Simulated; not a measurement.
# Heat capacity of HfC from its phonons

HfC, cubic, space group F4̄3m (No. 216), a = 4.996 Å. The phonons behind the curve were computed with PBEsol by density-functional perturbation theory on 4 × 4 × 4 wavevectors, at the computed lattice constants.

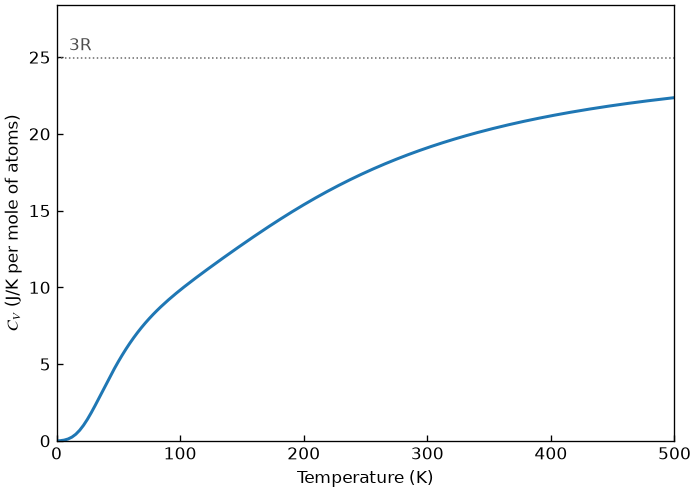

At 300 K the heat capacity is 19.1 J/K per mole of atoms, 77 % of the classical 3R = 24.9. Half of 3R is reached at 145 K. The highest phonon frequency is 683 cm⁻¹, which corresponds to 982 K: far below that temperature the stiffest modes are hardly excited. The calculation is harmonic and at constant volume, so a measured heat capacity at constant pressure lies somewhat higher at high temperature.

The structure was drawn up for calculations; no measured crystal of this kind stands behind it.

The run (DFPT phonons, PBEsol, HfC, 2 atoms, k-mesh 12×12×12, cutoff 420 eV, q-mesh 4×4×4) took 4.2 min on 4 threads of Arm Neoverse V2, shared host.
